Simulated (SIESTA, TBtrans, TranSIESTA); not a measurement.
# Transport through N2 in line between two B chains (relaxed at zero bias, lead layers held), part 4 of 5

How does N2 in line between two B chains (relaxed at zero bias, lead layers held) carry current as the voltage rises? The current runs along the third cell vector; the first and last atoms are layers of the leads.

SIESTA 5.4.2, TranSIESTA 5.4.2 and TBtrans 5.4.2; PBEsol, numerical atomic orbitals (DZP), PseudoDojo norm-conserving files converted to PSML; Green functions with half-infinite leads (the session's first sound run).

So far, transmission at the Fermi level: step 5 (T(E) at 0 V) 1.25; step 7 (bias 0.1 V) 1.25. Also open channels of the lead: step 5 2.00.

## 9. Transmission and current under bias, bias 0.2 V

This step: PBEsol, numerical atomic orbitals (DZP), PseudoDojo norm-conserving files converted to PSML; open system by non-equilibrium Green functions (TBtrans 5.4.2).

Input file TBT.fdf:

```
TS.Voltage 0.2 eV
%block TBT.k
  1 0 0 0.0
  0 1 0 0.0
  0 0 1 0.0
%endblock TBT.k
%block TBT.Contour.line
  from -2.0125 eV to 2.0125 eV
  delta 0.025 eV
  method mid-rule
%endblock TBT.Contour.line
TBT.T.Bulk true
TBT.DOS.Gf true
TBT.T.Eig 3
TBT.Elecs.Eta 0.0001 eV
TBT.DOS.A true
TBT.Current.Orb true
%include DEV.fdf
```

The run is started by

```console
OMP_NUM_THREADS=1 mpirun -n 2 tbtrans TBT.fdf > main.tbt0.2.out
```

Log:

```text
[set-up: chosen lines alone; mixer, timer, moment and ruler lines and repeats of a warning are left out throughout]
                           *  WELCOME TO TBtrans  *
reinit: Reading from file TBT.fdf
reinit: System Label: DEV
tbt: Number of transport k-points = 1
tbt: Electronic temperature (reference)             =  300.0000 K
tbt: Voltage                                        =    0.2000 Volts
tbt:           >> Electrodes <<
tbt: >> Left
tbt:   Chemical shift                               =    0.100000 eV
tbt:   Electronic temperature                       =  300.000000 K
[...]
tbt:   Electronic temperature                       =  300.000000 K
tbt:   Electrode self-energy imaginary Eta          =  0.1000E-03 eV
ts:              >> TBtrans contour <<
 Left principal cell is perfect!
 Right principal cell is perfect!
Region (6): [A]-device
  [ 6 -- 11 ]
  [ 1 -- 5 ]
  [ 6 -- 10 ]
  [ 12 -- 16 ]
  [ 7 -- 11 ]
Region (2): [TRI] device region
tbt: [memory] sum of electrode and sparse: 0.991 MB
tbt: Estimated file size of DEV.TBT.nc: 3.871 MB
[...]
Currents (ensure entire Fermi function window):
Left -> Right, V [V] / I [A]: 0.200000     V / 0.966464E-05 A
Left -> Right, V [V] / P [W]: 0.200000     V / -.965278E-06 W
```

The job ended after 2.9 s (2 MPI ranks of Arm Neoverse V1, shared host; peak memory 0.19 GiB).

One spin; bias 0.2 V; set to 0 where a lead has no channel. The transmission by energy, zero at the mean Fermi level:

```
energy (eV)  transmission
     -2.000             0
     -1.800             0
     -1.600             0
     -1.400             0
     -1.200             0
     -1.000             0
     -0.800         0.426
     -0.600         0.975
     -0.400          1.16
     -0.200          1.23
      0.000          1.25
      0.050          1.25
      0.200          1.24
      0.400          1.23
      0.600          1.20
      0.800          1.18
      1.000          1.16
      1.200          1.14
      1.400          1.12
      1.600          1.11
      1.800          1.10
      2.000          1.10
```

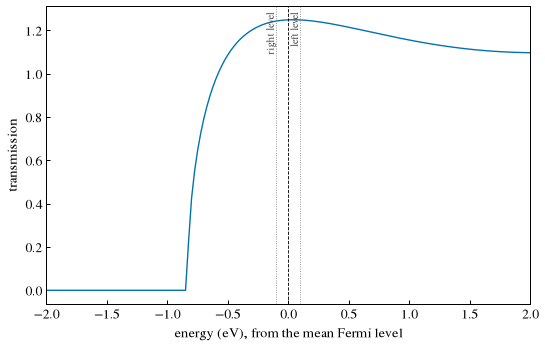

Transmission against energy.

The current is 19.3 μA for both spins, so I/V is 1.25 G0. TBtrans prints one spin, half of that. By hand: Landauer's sum over the window from -0.1 to 0.1 eV: T at five even points is 1.24, 1.25, 1.25, 1.25, 1.25, Simpson's rule gives a mean of 1.25, and I ≈ 77.48 µS × 1.25 × 0.2 V = 19.3 μA, with sharp Fermi edges.

## 10. Self-consistent junction under bias, bias 0.4 V

This step: PBEsol, numerical atomic orbitals (DZP), PseudoDojo norm-conserving files converted to PSML; open system by non-equilibrium Green functions (TranSIESTA 5.4.2).

The bias moves on to 0.4 V from the last converged density.

Input file DEV.fdf:

```
SystemLabel DEV
NumberOfAtoms 16
NumberOfSpecies 2
%block ChemicalSpeciesLabel
  1 5 B
  2 7 N
%endblock ChemicalSpeciesLabel
LatticeConstant 1.0 Ang
%block LatticeVectors
  9.000000 0.000000 0.000000
  0.000000 9.000000 0.000000
  0.000000 0.000000 23.980000
%endblock LatticeVectors
AtomicCoordinatesFormat Ang
%block AtomicCoordinatesAndAtomicSpecies
  4.500000 4.500000 0.775000 1
  4.500000 4.500000 2.325000 1
  4.500000 4.500000 3.875000 1
  4.500000 4.500000 5.425000 1
  4.500000 4.500000 6.975000 1
  4.500000 4.500000 8.522176 1
  4.500000 4.500000 10.090143 1
  4.500000 4.500000 11.373360 2
  4.500000 4.500000 12.606649 2
  4.500000 4.500000 13.889846 1
  4.500000 4.500000 15.457827 1
  4.500000 4.500000 17.005000 1
  4.500000 4.500000 18.555000 1
  4.500000 4.500000 20.105000 1
  4.500000 4.500000 21.655000 1
  4.500000 4.500000 23.205000 1
%endblock AtomicCoordinatesAndAtomicSpecies
XC.Functional GGA
XC.Authors PBEsol
PAO.BasisSize DZP
PAO.EnergyShift 0.01 Ry
PAO.SplitNorm 0.15
Mesh.Cutoff 300 Ry
ElectronicTemperature 300 K
Spin non-polarized
MaxSCFIterations 120
SCF.MustConverge true
SCF.DM.Tolerance 0.002
SCF.H.Tolerance 0.03 eV
TS.SCF.DM.Tolerance 0.0001
TS.SCF.H.Tolerance 3.675e-04 Ry
SCF.Mixer.Method Pulay
SCF.Mixer.Weight 0.1
SCF.Mixer.History 4
WriteMullikenPop 1
%block kgrid.MonkhorstPack
  1 0 0 0.0
  0 1 0 0.0
  0 0 7 0.0
%endblock kgrid.MonkhorstPack
%block TS.Elecs
  Left
  Right
%endblock TS.Elecs
%block TS.Elec.Left
  HS ELEC.TSHS
  DM-init bulk
  chemical-potential Left
  semi-inf-direction -A3
  electrode-position 1
  bulk true
  Eta 0.0001 eV
  Out-of-core true
  tbt.Out-of-core false
%endblock TS.Elec.Left
%block TS.Elec.Right
  HS ELEC.TSHS
  DM-init bulk
  chemical-potential Right
  semi-inf-direction +A3
  electrode-position end -1
  bulk true
  Eta 0.0001 eV
  Out-of-core true
  tbt.Out-of-core false
%endblock TS.Elec.Right
%block TS.ChemPots
  Left
  Right
%endblock TS.ChemPots
%block TS.ChemPot.Left
  mu V/2
  contour.eq
    begin
      C-Left
      T-Left
    end
%endblock TS.ChemPot.Left
%block TS.Contour.C-Left
  part circle
  from -40.0 eV + V/2 to -10 kT + V/2
  points 25
  method g-legendre
%endblock TS.Contour.C-Left
%block TS.Contour.T-Left
  part tail
  from prev to inf
  points 10
  method g-fermi
%endblock TS.Contour.T-Left
%block TS.ChemPot.Right
  mu -V/2
  contour.eq
    begin
      C-Right
      T-Right
    end
%endblock TS.ChemPot.Right
%block TS.Contour.C-Right
  part circle
  from -40.0 eV - V/2 to -10 kT - V/2
  points 25
  method g-legendre
%endblock TS.Contour.C-Right
%block TS.Contour.T-Right
  part tail
  from prev to inf
  points 10
  method g-fermi
%endblock TS.Contour.T-Right
TS.Elecs.Neglect.Principal true
TS.Contours.Eq.Pole 2.5 eV
%block TS.Contours.nEq
  neq
%endblock TS.Contours.nEq
%block TS.Contour.nEq.neq
  part line
  from -|V|/2 - 5 kT to |V|/2 + 5 kT
  delta 0.02 eV
  method mid-rule
%endblock TS.Contour.nEq.neq
SaveElectrostaticPotential true
DM.UseSaveDM true
SolutionMethod transiesta
TS.Voltage 0.4 eV
TS.SCF.dQ.Converge false
TS.Contours.nEq.Eta 0.005 eV
```

The run is started by

```console
OMP_NUM_THREADS=1 mpirun -n 2 siesta DEV.fdf > main.scf0.4.out
```

Log:

```text
[...]
initatomlists: Number of atoms, orbitals, and projectors:     16   208   128
siesta: k-grid: Number of k-points = 4
ts: Voltage                                         =    0.4000 Volts
Attempting to read DM, EDM from TSDE file... Succeeded...
InitMesh: MESH = 96 x 96 x 250 = 2304000
[...]
iscf     Eharris(eV)        E_KS(eV)     FreeEng(eV)     dDmax    Ef(eV) dHmax(eV)
[...]
ts-scf:    8    -2166.462221    -2166.463394    -2166.463394  0.000213 -5.551446  0.003715
ts-q:    20.383    13.663     1.441    13.663     1.461 -0.530E-01
[...]
ts-q:    20.383    13.663     1.441    13.663     1.461 -0.529E-01
ts-scf:   11    -2166.465393    -2166.464508    -2166.464508  0.000064 -5.551446  0.000804
[...]
SCF Convergence by DM+H criterion
max |DM_out - DM_in|         :     0.0000640898
max |H_out - H_in|      (eV) :     0.0008038622
     Q(TS) - Q(dev)          :    -0.0528666188
SCF cycle converged after 11 iterations
Total charge                  [Q]  :     51.94713
Excess charge                [dQ]  : -5.28666E-02
siesta:         Total =   -1650.068969
siesta:         Fermi =      -5.551446
dhscf: Vacuum level (max, mean) =    0.051754   -0.280398 eV
Job completed
```

Elapsed: 22 s, on 2 MPI ranks; peak memory 0.71 GiB.

Electrostatic, mean over the points within 1.5 Å of the atoms' projections. The potential energy less that at 0 V, bias 0.4 V by z:

```
z (Å)  potential energy less that at 0 V, bias 0.4 V (eV)
    0                                               0.200
    2                                               0.183
    4                                               0.170
    6                                               0.180
    8                                               0.167
   10                                             0.00919
   12                                             0.00138
   14                                             -0.0158
   16                                              -0.177
   18                                              -0.181
   20                                              -0.172
   22                                              -0.185
```

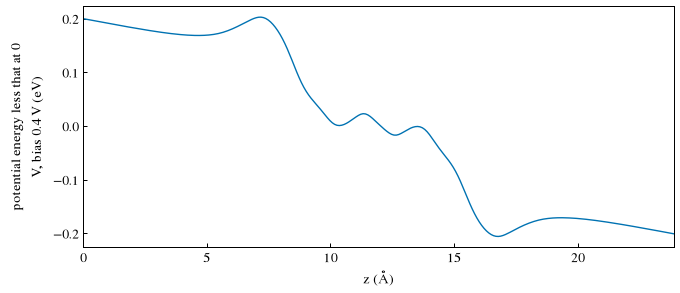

Potential energy less that at 0 V, bias 0.4 V against z.

The open region is not held to a fixed charge; it ends 0.053 electron under neutrality, which can shift levels. Over a third of the bias falls in the electrode layers or within 2 Å of them; a longer scattering region was not tried.

## 11. Transmission and current under bias, bias 0.4 V

This step: PBEsol, numerical atomic orbitals (DZP), PseudoDojo norm-conserving files converted to PSML; open system by non-equilibrium Green functions (TBtrans 5.4.2).

TBT.fdf, as its differences from that of step 9:

```diff
@@ -1,2 +1,2 @@
-TS.Voltage 0.2 eV
+TS.Voltage 0.4 eV
 %block TBT.k
```

The run is started by

```console
OMP_NUM_THREADS=1 mpirun -n 2 tbtrans TBT.fdf > main.tbt0.4.out
```

Log:

```text
[set-up: chosen lines alone; mixer, timer, moment and ruler lines and repeats of a warning are left out throughout]
                           *  WELCOME TO TBtrans  *
reinit: Reading from file TBT.fdf
reinit: System Label: DEV
tbt: Number of transport k-points = 1
tbt: Electronic temperature (reference)             =  300.0000 K
tbt: Voltage                                        =    0.4000 Volts
tbt:           >> Electrodes <<
tbt: >> Left
tbt:   Chemical shift                               =    0.200000 eV
tbt:   Electronic temperature                       =  300.000000 K
[...]
tbt:   Electronic temperature                       =  300.000000 K
tbt:   Electrode self-energy imaginary Eta          =  0.1000E-03 eV
ts:              >> TBtrans contour <<
 Left principal cell is perfect!
 Right principal cell is perfect!
Region (6): [A]-device
  [ 6 -- 11 ]
  [ 1 -- 5 ]
  [ 6 -- 10 ]
  [ 12 -- 16 ]
  [ 7 -- 11 ]
Region (2): [TRI] device region
tbt: [memory] sum of electrode and sparse: 0.991 MB
tbt: Estimated file size of DEV.TBT.nc: 3.871 MB
[...]
Currents (ensure entire Fermi function window):
Left -> Right, V [V] / I [A]: 0.400000     V / 0.194078E-04 A
Left -> Right, V [V] / P [W]: 0.400000     V / -.387053E-05 W
```

Run time: 2.9 s. Hardware: 2 MPI ranks; peak memory 0.19 GiB.

One spin; bias 0.4 V; set to 0 where a lead has no channel. The transmission by energy, zero at the mean Fermi level:

```
energy (eV)  transmission
    -2.0000             0
    -1.7500             0
    -1.5000             0
    -1.2500             0
    -1.0000             0
    -0.7500             0
    -0.5000          1.05
    -0.2500          1.22
     0.0000          1.26
     0.0500          1.26
     0.2500          1.25
     0.5000          1.22
     0.7500          1.19
     1.0000          1.16
     1.2500          1.13
     1.5000          1.11
     1.7500          1.10
     2.0000          1.10
```

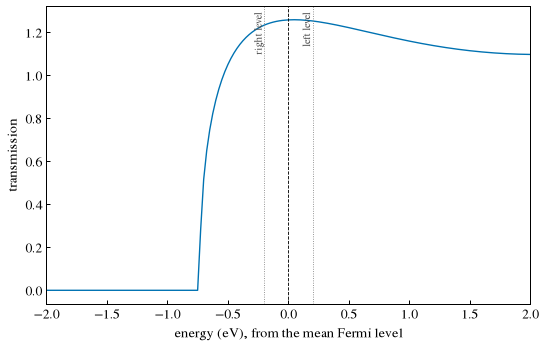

Transmission against energy.

The current is 38.8 μA for both spins, so I/V is 1.25 G0. TBtrans prints one spin, half of that.

## 12. The open system under bias, bias 0.7 V

This step: PBEsol, numerical atomic orbitals (DZP), PseudoDojo norm-conserving files converted to PSML; open system by non-equilibrium Green functions (TranSIESTA 5.4.2).

The bias moves on to 0.7 V from the last converged density.

DEV.fdf, as its differences from that of step 10:

```diff
@@ -139,3 +139,3 @@
 SolutionMethod transiesta
-TS.Voltage 0.4 eV
+TS.Voltage 0.7 eV
 TS.SCF.dQ.Converge false
```

The run is started by

```console
OMP_NUM_THREADS=1 mpirun -n 2 siesta DEV.fdf > main.scf0.7.out
```

Log:

```text
[...]
initatomlists: Number of atoms, orbitals, and projectors:     16   208   128
siesta: k-grid: Number of k-points = 4
ts: Voltage                                         =    0.7000 Volts
Attempting to read DM, EDM from TSDE file... Succeeded...
InitMesh: MESH = 96 x 96 x 250 = 2304000
[...]
iscf     Eharris(eV)        E_KS(eV)     FreeEng(eV)     dDmax    Ef(eV) dHmax(eV)
[...]
ts-scf:   10    -2166.375697    -2166.376685    -2166.376685  0.000265 -5.551446  0.001565
ts-q:    20.393    13.663     1.424    13.663     1.465 -0.547E-01
[...]
ts-q:    20.393    13.663     1.424    13.663     1.465 -0.549E-01
ts-scf:   13    -2166.377153    -2166.377340    -2166.377340  0.000088 -5.551446  0.000802
[...]
SCF Convergence by DM+H criterion
max |DM_out - DM_in|         :     0.0000875080
max |H_out - H_in|      (eV) :     0.0008015813
     Q(TS) - Q(dev)          :    -0.0549071146
SCF cycle converged after 13 iterations
Total charge                  [Q]  :     51.94509
Excess charge                [dQ]  : -5.49071E-02
siesta:         Total =   -1649.981800
siesta:         Fermi =      -5.551446
dhscf: Vacuum level (max, mean) =    0.201751   -0.283039 eV
Job completed
```

Wall time 25 s (2 MPI ranks); peak memory 0.69 GiB.

Electrostatic, mean over the points within 1.5 Å of the atoms' projections. The potential energy less that at 0 V, bias 0.7 V by z:

```
z (Å)  potential energy less that at 0 V, bias 0.7 V (eV)
    0                                               0.350
    1                                               0.335
    2                                               0.320
    3                                               0.306
    4                                               0.295
    5                                               0.293
    6                                               0.313
    7                                               0.348
    8                                               0.276
    9                                              0.0974
   10                                              0.0107
   11                                              0.0319
   12                                             0.00485
   13                                             -0.0131
   14                                             -0.0351
   15                                              -0.151
   16                                              -0.314
   17                                              -0.357
   18                                              -0.319
   19                                              -0.300
   20                                              -0.301
   21                                              -0.311
   22                                              -0.324
   23                                              -0.338
```

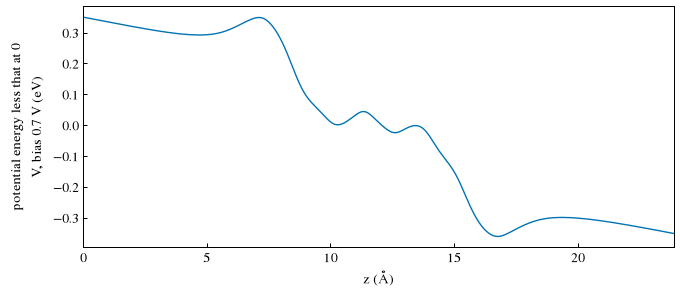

Potential energy less that at 0 V, bias 0.7 V, plotted against z.

The open region is not held to a fixed charge; it ends 0.055 electron under neutrality, which can shift levels. Over a third of the bias falls in the electrode layers or within 2 Å of them; a longer scattering region was not tried.

## 13. Side by side

The series side by side:

```
bias (V)  excess charge of the open region (e)
     0.1                               -0.0524
     0.2                               -0.0525
     0.4                               -0.0529
     0.7                               -0.0549
```

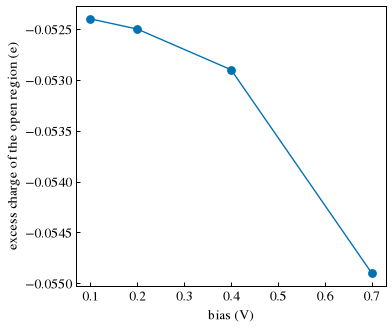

The series as plots.

The potential energy less that at 0 V (0.1) oscillates, so the rows of the table below give means over windows of 2.5 Å about each position, cut where the curve ends. Its maxima inside the range that stand out by 2 % of the span (Å: eV): 7.2: 0.0512, 11.3: 0.00527, 13.5: -2.9e-4, 19.4: -0.0426. Its minima: 4.6: 0.0423, 10.4: 2.7e-4, 12.7: -0.00494, 16.8: -0.0513.

The runs together. Potential energy less that at 0 V against z; means over each step:

```
z (Å)  0.1 (eV)  0.2 (eV)  0.4 (eV)  0.7 (eV)
  0.0    0.0487    0.0974     0.195     0.340
  2.5    0.0450    0.0899     0.180     0.313
  5.0    0.0432    0.0865     0.172     0.299
  7.5    0.0443    0.0882     0.174     0.294
 10.0   0.00707    0.0139    0.0265    0.0402
 12.5   -7.1e-4  -0.00124  -0.00111    9.3e-4
 15.0   -0.0218   -0.0443   -0.0902    -0.166
 17.5   -0.0475   -0.0953    -0.190    -0.334
 20.0   -0.0433   -0.0868    -0.173    -0.304
 22.5   -0.0473   -0.0946    -0.189    -0.331
```

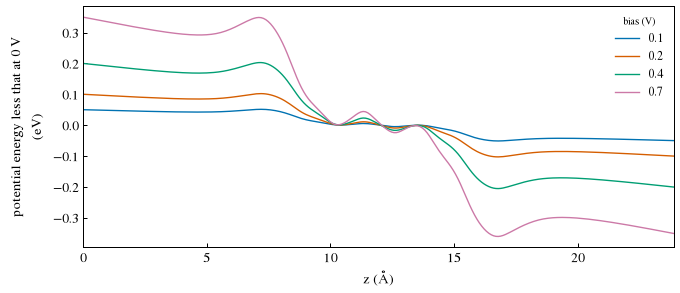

Potential energy less that at 0 V against z.

## 14. Transmission and current under bias, bias 0.7 V

This step: PBEsol, numerical atomic orbitals (DZP), PseudoDojo norm-conserving files converted to PSML; open system by non-equilibrium Green functions (TBtrans 5.4.2).

TBT.fdf, as its differences from that of step 11:

```diff
@@ -1,2 +1,2 @@
-TS.Voltage 0.4 eV
+TS.Voltage 0.7 eV
 %block TBT.k
```

The run is started by

```console
OMP_NUM_THREADS=1 mpirun -n 2 tbtrans TBT.fdf > main.tbt0.7.out
```

Log:

```text
[set-up: chosen lines alone; mixer, timer, moment and ruler lines and repeats of a warning are left out throughout]
                           *  WELCOME TO TBtrans  *
reinit: Reading from file TBT.fdf
reinit: System Label: DEV
tbt: Number of transport k-points = 1
tbt: Electronic temperature (reference)             =  300.0000 K
tbt: Voltage                                        =    0.7000 Volts
tbt:           >> Electrodes <<
tbt: >> Left
tbt:   Chemical shift                               =    0.350000 eV
tbt:   Electronic temperature                       =  300.000000 K
[...]
tbt:   Electronic temperature                       =  300.000000 K
tbt:   Electrode self-energy imaginary Eta          =  0.1000E-03 eV
ts:              >> TBtrans contour <<
 Left principal cell is perfect!
 Right principal cell is perfect!
Region (6): [A]-device
  [ 6 -- 11 ]
  [ 1 -- 5 ]
  [ 6 -- 10 ]
  [ 12 -- 16 ]
  [ 7 -- 11 ]
Region (2): [TRI] device region
tbt: [memory] sum of electrode and sparse: 0.991 MB
tbt: Estimated file size of DEV.TBT.nc: 3.871 MB
[...]
Currents (ensure entire Fermi function window):
Left -> Right, V [V] / I [A]: 0.700000     V / 0.342903E-04 A
Left -> Right, V [V] / P [W]: 0.700000     V / -.118547E-04 W
```

It took 2.9 s on 2 MPI ranks; peak memory 0.19 GiB.

One spin; bias 0.7 V; set to 0 where a lead has no channel. Table of transmission by energy, zero at the mean Fermi level:

```
energy (eV)  transmission
    -2.0000             0
    -1.7500             0
    -1.5000             0
    -1.2500             0
    -1.0000             0
    -0.7500             0
    -0.5000         0.864
    -0.2500          1.23
     0.0000          1.29
     0.0500          1.29
     0.2500          1.28
     0.5000          1.25
     0.7500          1.21
     1.0000          1.17
     1.2500          1.14
     1.5000          1.12
     1.7500          1.10
     2.0000          1.10
```

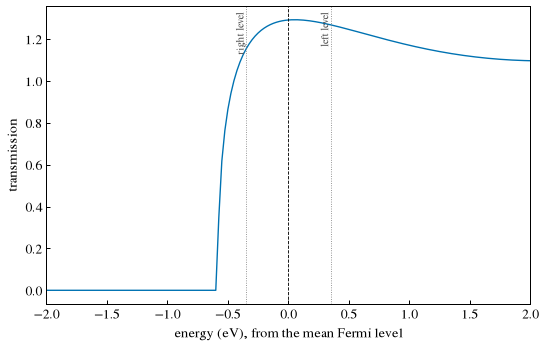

Transmission, plotted against energy.

The current is 68.6 μA for both spins, so I/V is 1.26 G0. TBtrans prints one spin, half of that.

## 15. Side by side

Results by setting:

```
bias (V)  current (A, both spins)
     0.1                  9.65e-6
     0.2                  1.93e-5
     0.4                  3.88e-5
     0.7                  6.86e-5
```

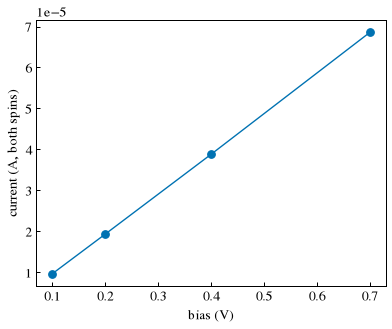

The series as plots.

The runs together. Transmission against energy, zero at the mean Fermi level:

```
energy (eV)   0.1   0.2   0.4    0.7
     -2.000     0     0     0      0
     -1.500     0     0     0      0
     -1.000     0     0     0      0
     -0.500  1.10  1.09  1.05  0.864
      0.000  1.25  1.25  1.26   1.29
      0.500  1.21  1.21  1.22   1.25
      1.000  1.15  1.16  1.16   1.17
      1.500  1.11  1.11  1.11   1.12
      2.000  1.10  1.10  1.10   1.10
```

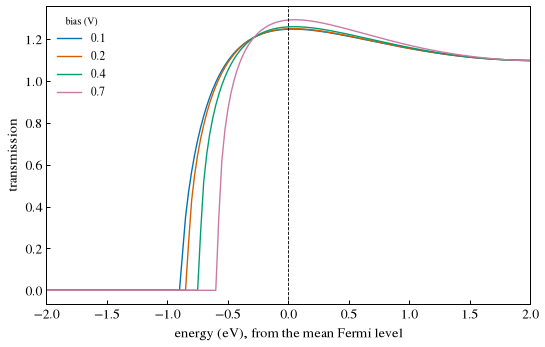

Transmission against energy.

## 16. The I-V curve

This step: PBEsol, numerical atomic orbitals (DZP), PseudoDojo norm-conserving files converted to PSML; open system by non-equilibrium Green functions (SIESTA post-processed).

The currents of all voltages are gathered, beside the estimate that a fixed zero-bias T(E) would give.

Current through one cell, both spins against bias:

```
bias (V)  self-consistent (μA)  from the zero-bias transmission (μA)
   0.000                     0                                     0
   0.100                  9.65                                  9.65
   0.200                  19.3                                  19.3
   0.400                  38.8                                  38.5
   0.700                  68.6                                  66.9
```

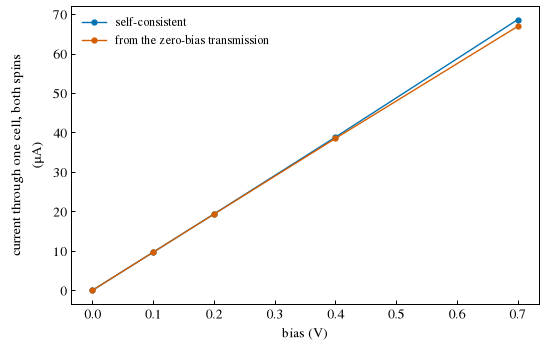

Current through one cell, both spins against bias.

(Continued in part 5 of 5.)

[Logs are printed without paths, hosts, clocks, repeated set-up lines and the standing remarks that a program may print on its own settings, such as how far it seeks lower states.]

[Hosts, paths, dates, database ids (printed as entryN), source tags and the programs' standing remarks are cut or masked in the printed files.]

[The hand estimate by Mott's formula is printed only where it lies within 25 % of the full integral.]
